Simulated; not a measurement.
**Simulated STM of 1T-SnO2 on Pd(111)**

Wanted: filled- and empty-state images of 1T-SnO2 on Pd(111).

Method: plane-wave DFT, PBE-D3(BJ), built-in PAW, in the first sound run; inputs show where later runs differ.

### Step 1. The starting structure

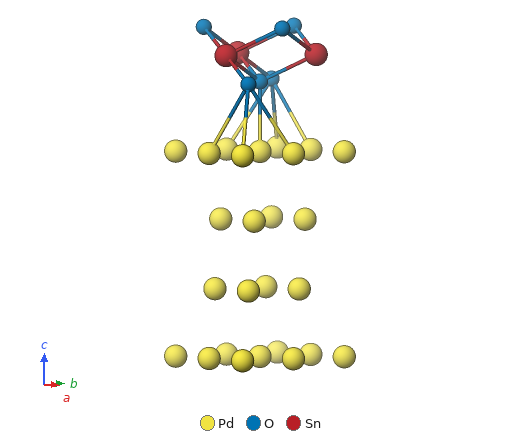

The starting structure, seen from the side, with the c axis up (palladium yellow, oxygen blue, tin red). Bonds to atoms that aren't drawn are left out. Some periodic images of atoms are drawn too.

The cell holds 25 atoms: 16 Pd, 6 O and 3 Sn. Cell: a = 5.577 Å, b = 5.577 Å, c = 27.827 Å, α = 90.0°, β = 90.0°, γ = 120.0°. Vacuum lies along c.

### Step 2. Relaxation

The structure is relaxed first, because levels and dipoles at a surface follow the positions of the outer atoms.

input.yaml reads:

```yaml
crystal:
  lattice:
    - [5.5772036004, 0.0, 0.0]
    - [-2.7886018002, 4.83, 0.0]
    - [0.0, 0.0, 27.8265320234]
  atoms:
    - { symbol: Pd, position: [0.0, 0.0, 0.3054638642] }
    - { symbol: Pd, position: [0.0, 0.5, 0.3054638642] }
    - { symbol: Pd, position: [0.5, 0.0, 0.3054638642] }
    - { symbol: Pd, position: [0.5, 0.5, 0.3054638642] }
    - { symbol: Pd, position: [0.33333333, 0.16666667, 0.3861743367] }
    - { symbol: Pd, position: [0.33333333, 0.66666667, 0.3861743367] }
    - { symbol: Pd, position: [0.83333333, 0.16666667, 0.3861743367] }
    - { symbol: Pd, position: [0.83333333, 0.66666667, 0.3861743367] }
    - { symbol: Pd, position: [0.16666667, 0.33333333, 0.4668848092] }
    - { symbol: Pd, position: [0.16666667, 0.83333333, 0.4668848092] }
    - { symbol: Pd, position: [0.66666667, 0.33333333, 0.4668848092] }
    - { symbol: Pd, position: [0.66666667, 0.83333333, 0.4668848092] }
    - { symbol: Pd, position: [0.0, 0.0, 0.5475952817] }
    - { symbol: Pd, position: [0.0, 0.5, 0.5475952817] }
    - { symbol: Pd, position: [0.5, 0.0, 0.5475952817] }
    - { symbol: Pd, position: [0.5, 0.5, 0.5475952817] }
    - { symbol: O, position: [0.5, 0.5, 0.6302502096] }
    - { symbol: O, position: [0.83333333, 0.16666667, 0.6302502096] }
    - { symbol: O, position: [0.16666667, 0.83333334, 0.6302502096] }
    - { symbol: Sn, position: [0.5, 0.16666667, 0.6623931727] }
    - { symbol: Sn, position: [0.83333333, 0.83333334, 0.6623931727] }
    - { symbol: Sn, position: [0.16666667, 0.5, 0.6623931727] }
    - { symbol: O, position: [0.5, 0.83333334, 0.6945361358] }
    - { symbol: O, position: [0.83333333, 0.5, 0.6945361358] }
    - { symbol: O, position: [0.16666667, 0.16666667, 0.6945361358] }
kpoints:
  mp_grid: { grid: [6, 6, 1] }
hamiltonian:
  xc: pbe
  dispersion: d3bj
scf:
  occupations: { method: fermi_dirac, width: 0.1 }
  convergence: { dr2_threshold: 1.0e-08 }
efield:
  axis: 3
  dipole_correction: true
  ramp_position: 0.97
  ramp_width: 0.06
relax:
  f_tol: 0.015
  max_steps: 90
  constraints: [{ sites: [0, 1, 2, 3, 4, 5, 6, 7] }]
output:
  write_potential: true
  write_density: true
  volumetric_format: npy
```

Run with:

```console
$ dft run input.yaml --threads 4 --pin off --max-ram 12288MiB --backend cpu --events-out ev --progress --plain --runs-dir out
```

Numbers of over 12 decimals in the logs are rounded to 6 here.

Log:

```text
Engine: dft, x86_64-unknown-linux-gnu
Pseudopotentials: kind: paw
Pseudopotential: Pd, paw, valence charge 18, recommended cutoff 420 eV (normal), Pd.paw
Pseudopotential: O, paw, valence charge 6, recommended cutoff 420 eV (normal), O.paw
Pseudopotential: Sn, paw, valence charge 14, recommended cutoff 420 eV (normal), Sn.paw
Functional definition: PBE
  parameter kappa = 0.804
  parameter beta = 0.066725
  exchange = pbe_x(kappa = kappa, mu = beta*pi^2/3)
  correlation = pbe_c(beta = beta)
Crystal: 25 atoms, lattice volume = 749.588 Å³
Basis set: ecut = 420 eV, 14733 PW (Γ), exchange–correlation on 80×80×384 points (8 copies of the dense FFT grid, shifted against one another)
Bands: 220, of which v1, the nominal top of the filled ones, is band 183 counted from 1 (182 counted from 0)
Symmetry: 3 space group operations
Space group: P3 (ITA 143), of the structure as read, at distance tolerance 9.1e-5 Å
k-points: 8 of 36 (time reversal used)
Non-local potential: Pd, projectors of the file, l = 0: 2, l = 1: 2, l = 2: 2, l = 3: 1
Non-local potential: O, projectors of the file, l = 0: 2, l = 1: 2, l = 2: 1
Non-local potential: Sn, projectors of the file, l = 0: 2, l = 1: 2, l = 2: 2, l = 3: 2
PAW form: soft (Blöchl's): semilocal exchange-correlation on the pseudo side does not see the compensation charge
PAW one-centre angular grid: Pd, 590 points (default); XC on 64 Gauss nodes
PAW one-centre angular grid: O, 110 points (default); XC on 64 Gauss nodes
PAW one-centre angular grid: Sn, 590 points (default); XC on 64 Gauss nodes
Initial density: superposition of atomic densities (neutral atoms: chi_scale 0, normalization atom), corrected by the library's trained network
Initial wavefunctions: pseudopotential atomic-orbital guess
Functional: x = pbe(κ = 0.804, μ = 0.219515), c = pbe(β = 0.066725)
SCF iter   1: F=—  HF=-133046.648939 eV  |F-HF|=—  |Δ(HF+E_count)|=         —  Δρ=1.08e-2  dr2=9.60e0  ethr=1.77e-3  p=0.034 e·Å  D=8.19e-3 V/Å  ΔV_dip=-0.23 eV  dr2_dipole=2.80e0  V_vac-E_F(+/−)=4.65/4.87 eV  ⟨swp⟩=7.1  Hψ=7500  notcnv=0  defer=90
efield: sawtooth ramp at fractional position 0.9700 (set: `efield.ramp_position`, or a place that a band, a saddle search or an elastic batch's reference lends), width 0.0600; the density the first Hamiltonian is built on has a dipole p = 0.034 e·Å; the dipole correction subtracts the counter field D = 8.19e-3 V/Å, which shifts the + side's vacuum level by -0.23 eV against the − side's; the planar-averaged density in the ramp window peaks in size at 2.2e-5 e/Å³
preconditioner: auto → LDOS  [metal: Δε(μ)=0.002 eV  Ē_g=10.755 eV  σ=0.100 eV  W_gap=0.00  n_scr=176 (ndim 8)  ℏωp=20.9 eV  f_vac=0.514  D(μ)=36.29/eV (n_scr^D=344)  β→1.0]
SCF iter   2: F=—  HF=-133046.570057 eV  |F-HF|=—  |Δ(HF+E_count)|=   7.89e-2  Δρ=4.64e-3  dr2=5.69e-1  ethr=1.77e-3  p=0.015 e·Å  D=3.67e-3 V/Å  ΔV_dip=-0.10 eV  dr2_dipole=1.91e-1  V_vac-E_F(+/−)=5.08/5.19 eV  ⟨swp⟩=2.0  Hψ=2064  notcnv=0  defer=146
SCF iter   3: F=—  HF=-133046.561904 eV  |F-HF|=—  |Δ(HF+E_count)|=   8.15e-3  Δρ=2.33e-3  dr2=1.72e-1  ethr=1.55e-4  p=0.051 e·Å  D=1.24e-2 V/Å  ΔV_dip=-0.34 eV  dr2_dipole=1.95e-2  V_vac-E_F(+/−)=4.80/5.14 eV  ⟨swp⟩=2.0  Hψ=2421  notcnv=0  defer=152
SCF iter   4: F=—  HF=-133046.549981 eV  |F-HF|=—  |Δ(HF+E_count)|=   1.19e-2  Δρ=1.03e-3  dr2=1.32e-2  ethr=4.70e-5  p=0.044 e·Å  D=1.06e-2 V/Å  ΔV_dip=-0.30 eV  dr2_dipole=1.30e-9  V_vac-E_F(+/−)=4.91/5.21 eV  ⟨swp⟩=2.0  Hψ=2165  notcnv=0  defer=152
SCF iter   5: F=—  HF=-133046.550152 eV  |F-HF|=—  |Δ(HF+E_count)|=   1.71e-4  Δρ=5.60e-4  dr2=7.59e-3  ethr=3.60e-6  p=0.041 e·Å  D=9.95e-3 V/Å  ΔV_dip=-0.28 eV  dr2_dipole=1.20e-8  V_vac-E_F(+/−)=4.93/5.21 eV  ⟨swp⟩=2.0  Hψ=2240  notcnv=0  defer=150
SCF iter   6: F=—  HF=-133046.550049 eV  |F-HF|=—  |Δ(HF+E_count)|=   1.03e-4  Δρ=3.61e-4  dr2=2.86e-3  ethr=2.07e-6  p=0.043 e·Å  D=1.05e-2 V/Å  ΔV_dip=-0.29 eV  dr2_dipole=8.75e-7  V_vac-E_F(+/−)=4.92/5.21 eV  ⟨swp⟩=1.0  Hψ=1603  notcnv=0  defer=150
SCF iter   7: F=—  HF=-133046.550018 eV  |F-HF|=—  |Δ(HF+E_count)|=   3.11e-5  Δρ=1.12e-4  dr2=2.91e-4  ethr=7.81e-7  p=0.044 e·Å  D=1.05e-2 V/Å  ΔV_dip=-0.29 eV  dr2_dipole=8.65e-7  V_vac-E_F(+/−)=4.92/5.22 eV  ⟨swp⟩=1.0  Hψ=1603  notcnv=0  defer=150
SCF iter   8: F=—  HF=-133046.549980 eV  |F-HF|=—  |Δ(HF+E_count)|=   3.76e-5  Δρ=2.09e-5  dr2=6.77e-6  ethr=7.94e-8  p=0.044 e·Å  D=1.06e-2 V/Å  ΔV_dip=-0.29 eV  dr2_dipole=5.10e-8  V_vac-E_F(+/−)=4.92/5.22 eV  ⟨swp⟩=2.0  Hψ=2226  notcnv=0  defer=150
SCF iter   9: F=—  HF=-133046.550869 eV  |F-HF|=—  |Δ(HF+E_count)|=   8.88e-4  Δρ=8.07e-6  dr2=1.19e-6  ethr=1.85e-9  p=0.044 e·Å  D=1.06e-2 V/Å  ΔV_dip=-0.29 eV  dr2_dipole=1.80e-8  V_vac-E_F(+/−)=4.92/5.22 eV  ⟨swp⟩=2.8  Hψ=3237  notcnv=0  defer=143
SCF iter  10: F=—  HF=-133046.550869 eV  |F-HF|=—  |Δ(HF+E_count)|=   6.12e-7  Δρ=4.33e-6  dr2=2.49e-7  ethr=3.25e-10  p=0.044 e·Å  D=1.05e-2 V/Å  ΔV_dip=-0.29 eV  dr2_dipole=1.81e-9  V_vac-E_F(+/−)=4.92/5.22 eV  ⟨swp⟩=2.0  Hψ=2297  notcnv=0  defer=143
SCF iter  11: F=—  HF=-133046.550870 eV  |F-HF|=—  |Δ(HF+E_count)|=   2.35e-7  Δρ=2.27e-6  dr2=7.72e-8  ethr=6.81e-11  p=0.044 e·Å  D=1.05e-2 V/Å  ΔV_dip=-0.29 eV  dr2_dipole=5.51e-10  V_vac-E_F(+/−)=4.92/5.22 eV  ⟨swp⟩=2.0  Hψ=2261  notcnv=0  defer=143
SCF iter  12: F=—  HF=-133046.550870 eV  |F-HF|=—  |Δ(HF+E_count)|=   5.64e-8  Δρ=1.48e-6  dr2=3.63e-8  ethr=2.11e-11  p=0.044 e·Å  D=1.05e-2 V/Å  ΔV_dip=-0.29 eV  dr2_dipole=1.05e-9  V_vac-E_F(+/−)=4.92/5.22 eV  ⟨swp⟩=2.0  Hψ=2123  notcnv=0  defer=143
SCF iter  13: F=—  HF=-133046.550870 eV  |F-HF|=—  |Δ(HF+E_count)|=   4.39e-8  Δρ=9.06e-7  dr2=1.32e-8  ethr=9.91e-12  p=0.044 e·Å  D=1.05e-2 V/Å  ΔV_dip=-0.29 eV  dr2_dipole=2.07e-10  V_vac-E_F(+/−)=4.92/5.22 eV  ⟨swp⟩=1.1  Hψ=1684  notcnv=0  defer=143
SCF iter  14: F=-133046.550870 eV  HF=-133046.550870 eV  |F-HF|=4.95e-9  |Δ(HF+E_count)|=   1.71e-8  Δρ=2.23e-7  dr2=7.23e-10  ethr=2.73e-12  p=0.044 e·Å  D=1.05e-2 V/Å  ΔV_dip=-0.29 eV  dr2_dipole=6.69e-12  V_vac-E_F(+/−)=4.92/5.22 eV  ⟨swp⟩=8.5  Hψ=10304  notcnv=0
SCF 1 converged in 14 iterations: F = -133046.550870 eV  dr2 = 7.23e-10
  greatest PAW one-centre occupation: 0.999 electrons in one spin orbital (limit 2), on the Pd atom at site 14 (counted from 0), in its partial waves of l = 0
relax step   1: F+E_penalty+E_count = -133046.55086969 eV  Δ(F+E_penalty+E_count) = +0.000e0 eV  max|allowed force component| = 1.680e0 eV/Å  Δτ_max = 0.0000 Å  (14 SCF iters, accepted)
Initial density: handed on by an earlier stage of this run
[...]
SCF iter   5: F=—  HF=-133047.337930 eV  |F-HF|=—  |Δ(HF+E_count)|=   1.58e-4  Δρ=2.84e-5  dr2=1.51e-5  ethr=1.38e-8  p=-0.020 e·Å  D=-4.78e-3 V/Å  ΔV_dip=0.13 eV  dr2_dipole=4.33e-7  V_vac-E_F(+/−)=5.34/5.21 eV  ⟨swp⟩=2.2  Hψ=2711  notcnv=0  defer=146
SCF iter   6: F=—  HF=-133047.338750 eV  |F-HF|=—  |Δ(HF+E_count)|=   8.20e-4  Δρ=1.40e-5  dr2=3.08e-6  ethr=4.12e-9  p=-0.020 e·Å  D=-4.79e-3 V/Å  ΔV_dip=0.13 eV  dr2_dipole=4.20e-9  V_vac-E_F(+/−)=5.35/5.21 eV  ⟨swp⟩=2.0  Hψ=2399  notcnv=0  defer=146
SCF iter   7: F=—  HF=-133047.338750 eV  |F-HF|=—  |Δ(HF+E_count)|=   3.98e-7  Δρ=7.98e-6  dr2=1.29e-6  ethr=8.42e-10  p=-0.020 e·Å  D=-4.80e-3 V/Å  ΔV_dip=0.13 eV  dr2_dipole=1.45e-8  V_vac-E_F(+/−)=5.35/5.21 eV  ⟨swp⟩=2.0  Hψ=2326  notcnv=0  defer=146
SCF iter   8: F=—  HF=-133047.338751 eV  |F-HF|=—  |Δ(HF+E_count)|=   2.65e-7  Δρ=4.34e-6  dr2=2.90e-7  ethr=3.52e-10  p=-0.020 e·Å  D=-4.80e-3 V/Å  ΔV_dip=0.13 eV  dr2_dipole=1.66e-8  V_vac-E_F(+/−)=5.35/5.21 eV  ⟨swp⟩=1.9  Hψ=1867  notcnv=0  defer=146
SCF iter   9: F=—  HF=-133047.338751 eV  |F-HF|=—  |Δ(HF+E_count)|=   1.28e-7  Δρ=1.27e-6  dr2=2.29e-8  ethr=7.93e-11  p=-0.020 e·Å  D=-4.80e-3 V/Å  ΔV_dip=0.13 eV  dr2_dipole=5.47e-10  V_vac-E_F(+/−)=5.35/5.21 eV  ⟨swp⟩=1.9  Hψ=2189  notcnv=0  defer=146
SCF iter  10: F=-133047.338751 eV  HF=-133047.338751 eV  |F-HF|=1.00e-8  |Δ(HF+E_count)|=   5.17e-8  Δρ=5.53e-7  dr2=5.38e-9  ethr=2.73e-12  p=-0.020 e·Å  D=-4.80e-3 V/Å  ΔV_dip=0.13 eV  dr2_dipole=2.52e-11  V_vac-E_F(+/−)=5.35/5.21 eV  ⟨swp⟩=9.2  Hψ=10808  notcnv=0
SCF 5 converged in 10 iterations: F = -133047.338751 eV  dr2 = 5.38e-9
relax step   5: F+E_penalty+E_count = -133047.33875077 eV  Δ(F+E_penalty+E_count) = -1.203e-3 eV  max|allowed force component| = 1.032e-2 eV/Å  Δτ_max = 0.0176 Å  (10 SCF iters, accepted)
NSCF: frozen V_eff on 8 k-points
the band table was solved once a step of the walk had ended and its energy, with any forces and stress, was formed, with the checks that follow a solve (7911 applications of the Hamiltonian). They found nothing against the state; the energy, forces and stress were not computed again (output.eigenvalues in the input reference)
WARN: The output density's exchange-correlation potential varies sharply where the density is thin. Do not read a vacuum level from v_tot or v_xc, or from such a field of the output density. On a cell that repeats whose density bears no net charge and no dipole along the vacuum's axis use v_es (v_loc + v_h of the components); under efield.dipole_correction with no amplitude use v_es + v_field, which holds any externa [...]
SCF converged after 10 iterations
Free energy (F): -133047.338751 eV
Harris-Foulkes:  -133047.338751 eV  (|F-HF|=1.00e-8)
Internal energy: -133046.174948 eV  (E = F + TS)
E sigma→0 (E₀):  -133046.756849 eV
Entropy (-TS):   -1.163803 eV (-46.552 meV/atom)
Fermi energy:    5.115560 eV
Dipole field:    D = -0.004804 V/Å  (p = -0.019900 e·Å, saw-weighted, corrected)
Work function:   Φ+ = 5.3455 eV   Φ− = 5.2118 eV
Levels:          The Fermi level and band energies are counted from a zero that moves with the ramp; work functions are not
--- Per-component energies (eV) ---
  E_band       = -7050.447077
  E_kinetic    = 9829.460261
  E_local      = -676289.968494  (includes V_loc(G=0)·N_el)
  E_nonlocal   = 3679.618595
  E_hartree    = 333275.876888
  E_xc         = -4273.893211
  E_vxc        = -4220.809128  (∫ρ·V_xc dr)
  E_paw        = -73392.343985  (= ΣΔE_a)
  E_vpaw       = -6599.435317  (= ΣTr[D̂ρ^β])
  E_aug_tail   = 0.017660  (compensation charges beyond the density's cutoff)
  E_efield     = 0.000048  (sawtooth field / dipole correction)
  E_vefield    = -1.064841  (∫n·V_field dr)
  E_ewald      = 274135.161118
  E_disp       = -10.103828  (pairwise vdW)
  E_smearing   = -1.163803  (= −TS)
  E_closure    = -0.000000  (closes the sum)
  Σ components = -133047.338751   (vs F -133047.338751, Δ=0.00e0)
--- Forces (eV/Å), atoms counted from 1 ---
  atom   1  Pd     0.01094119    -0.00607207    -0.00274571
  atom   2  Pd    -0.00021203     0.01251138    -0.00274571
  atom   3  Pd    -0.01072916    -0.00643932    -0.00274571
  atom   4  Pd     0.00000000     0.00000000    -0.00077782
  atom   5  Pd    -0.00288635     0.00729740    -0.00179197
  atom   6  Pd     0.00776291    -0.00114905    -0.00179197
  atom   7  Pd     0.00000000    -0.00000000     0.00384978
  atom   8  Pd    -0.00487656    -0.00614835    -0.00179197
  atom   9  Pd    -0.00076970    -0.00052672    -0.00145746
  atom  10  Pd     0.00000000     0.00000000     0.00240043
  atom  11  Pd     0.00084100    -0.00040322    -0.00145746
  atom  12  Pd    -0.00007130     0.00092994    -0.00145746
  atom  13  Pd     0.00146783    -0.00004121     0.00324636
  atom  14  Pd    -0.00069823     0.00129178     0.00324636
  atom  15  Pd    -0.00076960    -0.00125058     0.00324636
  atom  16  Pd     0.00000000     0.00000000    -0.00470252
  atom  17  O      0.00000000    -0.00000000     0.00363928
  atom  18  O     -0.00000000    -0.00000000    -0.00305357
  atom  19  O     -0.00000000     0.00000000    -0.00392171
  atom  20  Sn    -0.00531874     0.00884549     0.00069183
  atom  21  Sn    -0.00500105    -0.00902890     0.00069183
  atom  22  Sn     0.01031979     0.00018342     0.00069183
  atom  23  O     -0.00187761     0.00308770     0.00290940
  atom  24  O      0.00361283     0.00008221     0.00290940
  atom  25  O     -0.00173522    -0.00316990     0.00290940
  max |Σ_I F_I| component: 8.76e-6 eV/Å
--- Band table (eV; the first three rows and the last of 8) ---
  k-point 0: bands = [... 179 lower, 5.1911, 5.1911, 5.3560, 5.3560, 5.3734, 5.4070, 5.4070, 5.4117, ... 33 higher]
  k-point 1: bands = [... 179 lower, 5.0783, 5.1143, 5.1198, 5.1743, 5.2634, 5.2770, 5.2791, 5.3332, ... 33 higher]
  k-point 2: bands = [... 179 lower, 4.9218, 5.0467, 5.0571, 5.0701, 5.0991, 5.1385, 5.2582, 5.2609, ... 33 higher]
  k-point 7: bands = [... 179 lower, 4.8890, 4.9042, 4.9143, 4.9195, 4.9235, 4.9387, 4.9490, 5.0927, ... 33 higher]
--- Relaxed structure (5 steps of the walk, 5 accepted, 0 SCFs on fresh bases) ---
  F+E_penalty+E_count = -133047.33875077 eV   max|allowed force component| = 1.032e-2 eV/Å
  atoms:
    - { symbol: Pd, position: [0.0, -2.2944609420983487e-17, 0.3054638642] }
    - { symbol: Pd, position: [2.7755575615628914e-17, 0.5, 0.3054638642] }
    - { symbol: Pd, position: [0.5, -2.2944609420983487e-17, 0.3054638642] }
    - { symbol: Pd, position: [0.5, 0.5, 0.3054638642] }
    - { symbol: Pd, position: [0.333333, 0.166667, 0.3861743367] }
    - { symbol: Pd, position: [0.333333, 0.666667, 0.3861743367] }
    - { symbol: Pd, position: [0.833333, 0.166667, 0.3861743367] }
    - { symbol: Pd, position: [0.833333, 0.666667, 0.3861743367] }
    - { symbol: Pd, position: [0.168020, 0.334203, 0.465543] }
    - { symbol: Pd, position: [0.166667, 0.833333, 0.465326] }
    - { symbol: Pd, position: [0.665797, 0.333817, 0.465543] }
    - { symbol: Pd, position: [0.666183, 0.831980, 0.465543] }
    - { symbol: Pd, position: [0.000406259, -1.7159715392912156e-5, 0.545275] }
    - { symbol: Pd, position: [1.7159715392844888e-5, 0.500423, 0.545275] }
    - { symbol: Pd, position: [0.499577, -0.000406259, 0.545275] }
    - { symbol: Pd, position: [0.5, 0.5, 0.547452] }
    - { symbol: O, position: [0.5, 0.5, 0.634214] }
    - { symbol: O, position: [0.833333, 0.166667, 0.635219] }
    - { symbol: O, position: [0.166667, 0.833333, 0.635290] }
    - { symbol: Sn, position: [0.500015, 0.166208, 0.672392] }
    - { symbol: Sn, position: [0.833792, 0.833807, 0.672392] }
    - { symbol: Sn, position: [0.166193, 0.499985, 0.672392] }
    - { symbol: O, position: [0.500030, 0.831799, 0.708469] }
    - { symbol: O, position: [0.831769, 0.499970, 0.708469] }
    - { symbol: O, position: [0.168201, 0.168231, 0.708469] }
```

Wall time 3 min (4 threads of Intel Xeon Platinum 8375C at 2.90GHz (Ice Lake), shared host); peak memory 3.6 GiB; 11 min of CPU time.

The steps of the relaxation:

| step | energy less that of the first step (eV) | largest force component (eV/Å) |
| --- | --- | --- |
| 1 | 0.0000 | 1.6796 |
| 2 | -0.7213 | 0.3507 |
| 3 | -0.7841 | 0.1064 |
| 4 | -0.7867 | 0.0666 |
| 5 | -0.7879 | 0.0103 |

Forces are held to the 3 operations that the run works with; a distortion that breaks them can't arise in this run.

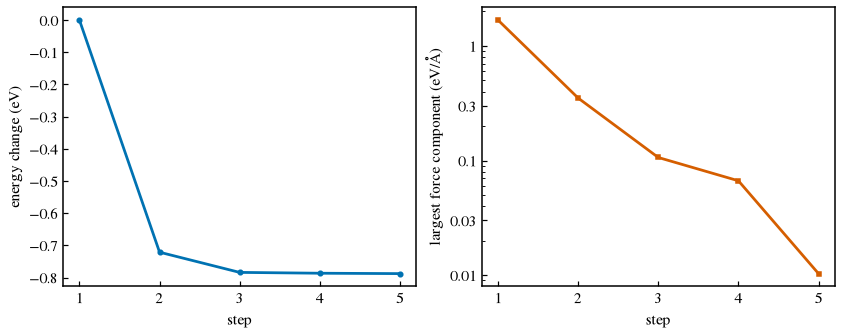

Energy and largest force along the relaxation.

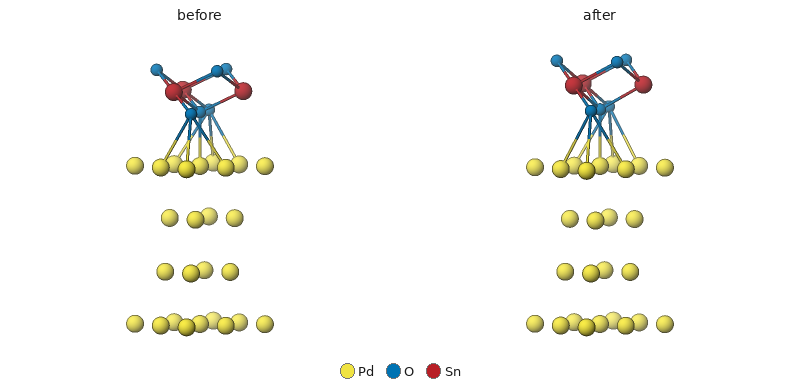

The structure before and after the relaxation, drawn at the same scale. Bonds to atoms that aren't drawn are left out.

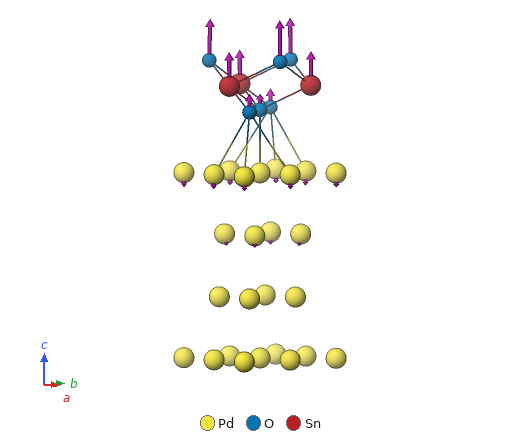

Displacements in the relaxation, exaggerated; the longest in the cell stands for 0.39 Å. Bonds to atoms that aren't drawn are left out. Some periodic images of atoms are drawn too.

The atoms that moved most (Å):

| atom | dx | dy | dz | length |
| --- | --- | --- | --- | --- |
| O23 | 0.004 | -0.007 | 0.388 | 0.388 |
| O24 | -0.009 | 0.000 | 0.388 | 0.388 |
| O25 | 0.004 | 0.008 | 0.388 | 0.388 |
| Sn20 | 0.001 | -0.002 | 0.278 | 0.278 |
| Sn22 | -0.003 | 0.000 | 0.278 | 0.278 |
| Sn21 | 0.001 | 0.002 | 0.278 | 0.278 |
| O19 | 0.000 | 0.000 | 0.140 | 0.140 |
| O18 | 0.000 | 0.000 | 0.138 | 0.138 |

This step gave:

```yaml
energy_at_zero_smearing: -133046.7568 eV
work_function_upper_face: 5.345 eV
work_function_lower_face: 5.212 eV
dipole_along_the_normal: -0.01990 e·Å
step_between_the_vacuum_levels: 0.1337 eV
```

The relaxation took 5 steps and lowered the energy by 0.79 eV; the largest force on the free atoms ends at 0.010 eV/Å.

The work function of the upper face is 5.35 eV.

(Part 1 of 3 ends here.)

[Logs are printed without paths, hosts, clocks, repeated set-up lines and the standing remarks that a program may print on its own settings, such as how far it seeks lower states.]

[Hosts, paths, dates, database ids (printed as entryN), source tags and the programs' standing remarks are cut or masked in the printed files.]
